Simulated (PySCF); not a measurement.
Atomic calculation for At

- system: At, configuration 1s2 2s2 2p6 3s2 3p6 3d10 4s2 4p6 4d10 4f14 5s2 5p6 5d10 6s2 6p4 7s1, multiplicity 4.
- method: unrestricted HF, ANO-RCC-VTZP, spin-free X2C-1e, Gaussian nucleus (PySCF)

## Input file
```python
from pyscf import gto, scf, dft, mp, cc
import basis_set_exchange as bse
mol = gto.M(atom="At 0 0 0", charge=0, spin=3, symmetry="D2h",
            basis=gto.basis.parse(bse.get_basis("ANO-RCC-VTZP", elements=["At"], fmt="nwchem")),
            nucmod="G")
mf = scf.UHF(mol).sfx2c1e()
mf.irrep_nelec = {'Ag': (13, 12), 'B1g': (3, 3), 'B2g': (3, 3), 'B3g': (3, 3), 'Au': (1, 1), 'B1u': (7, 6), 'B2u': (7, 7), 'B3u': (7, 6)}
mf.kernel()
```

The script is an equivalent of what the driver set up; the driver started from orbitals of its own, so the log can be shorter than this script's would be, and it computed the properties (radii, ⟨L²⟩, response) afterwards. It held the occupations shell by shell, which the script's counts by irreducible representation don't always enforce.

Hardware: 1 CPU thread, shared host.

## Log (extracts)
```
damping factor = 0
level_shift factor = 0
DIIS = <class 'pyscf.scf.diis.CDIIS'>
diis_start_cycle = 1
diis_space = 10
diis_damp = 0
SCF conv_tol = 1e-09
SCF conv_tol_grad = None
number electrons alpha = 44  beta = 41
cycle= 1 E= -22865.7975046774  delta_E= -0.00588  |g|= 0.0273  |ddm|= 0.092
cycle= 2 E= -22865.7985299772  delta_E= -0.00103  |g|= 0.0119  |ddm|= 0.0465
cycle= 3 E= -22865.7990146776  delta_E= -0.000485  |g|= 0.00577  |ddm|= 0.0453
cycle= 4 E= -22865.7992107075  delta_E= -0.000196  |g|= 0.00377  |ddm|= 0.032
cycle= 5 E= -22865.7993357504  delta_E= -0.000125  |g|= 0.00163  |ddm|= 0.0394
cycle= 6 E= -22865.7993500645  delta_E= -1.43e-05  |g|= 0.000477  |ddm|= 0.0148
cycle= 7 E= -22865.7993509385  delta_E= -8.74e-07  |g|= 6.08e-05  |ddm|= 0.00395
cycle= 8 E= -22865.7993509425  delta_E= -4.03e-09  |g|= 1.62e-05  |ddm|= 0.000118
cycle= 9 E= -22865.799350943  delta_E= -5.06e-10  |g|= 3.51e-06  |ddm|= 6.2e-05
converged SCF energy = -22865.799350943  <S^2> = 3.7579467  2S+1 = 4.0039714
```

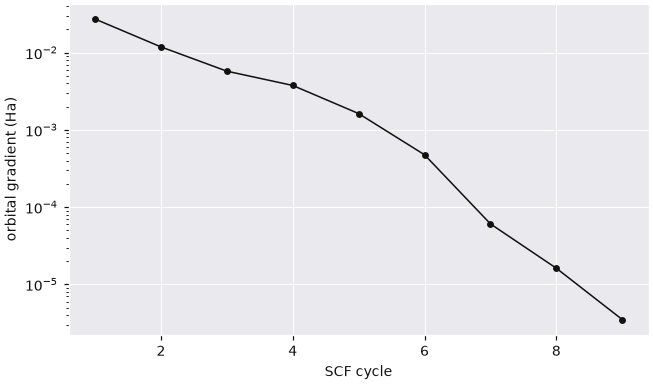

Convergence: orbital gradient against the SCF cycle. The residual falls at every step. It goes from 0.027 to 3.5×10⁻⁶ in 9 steps.

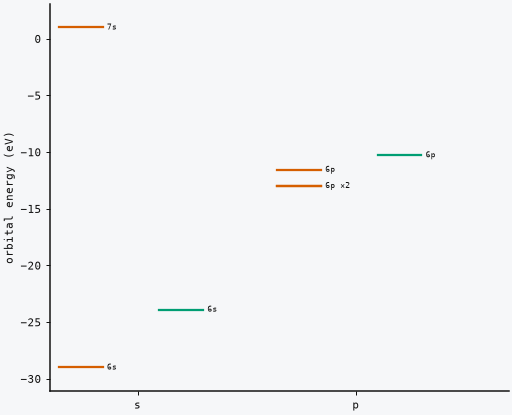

Orbital energies of the mean field, from the top down to −29.0 eV, by angular momentum, α spin at the left of each column and β at the right; ×n counts the orbitals under one label. Empty levels that the record names by l alone aren't drawn. The highest filled orbital is 7s α at 0.992 eV, the lowest empty one p β at −1.42 eV. A filled level above zero isn't a property of the atom (see the remarks).

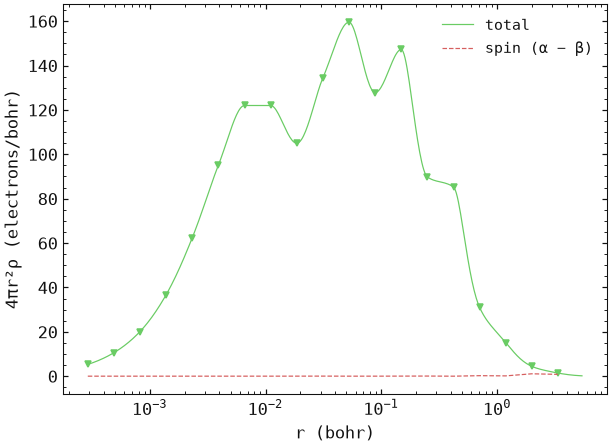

Spherically averaged radial density 4πr²ρ of the mean field and its spin part; markers are the stored points, which are sparse, and the line is a monotone interpolation between them. The largest stored value is 160 electrons/bohr at r = 0.053 bohr. Root-mean-square radii of the shells: 5s 0.843, 5p 0.952, 5d 1.20, 6s 2.10, 6p 2.77, 7s 3.74 bohr. That of 7s is set by the basis, since the level lies above zero.

## Summary

- outcome: converged; a filled orbital lies above zero
- total energy: −22865.7994 hartree
- ⟨S²⟩: 3.758
- ⟨L²⟩: 2.19
- SCF iterations: 9
- CPU time: 1.4 s (integrals apart)

## Remarks

The highest filled orbital (7s, 0.992 eV) lies above zero. In Hartree–Fock a filled orbital of a neutral or positive species feels an attractive Coulomb tail and is bound, so this shows that the basis lacks functions of the right size for that shell. Its level and radius, and the total energy, are faults of the basis and not properties of the atom. Radii and densities are those of the two-component orbitals, without the picture-change correction, so the innermost s shells come out slightly too small (about 1 % for 1s near Z = 40, more for heavier atoms). This is not the ground configuration of the species.
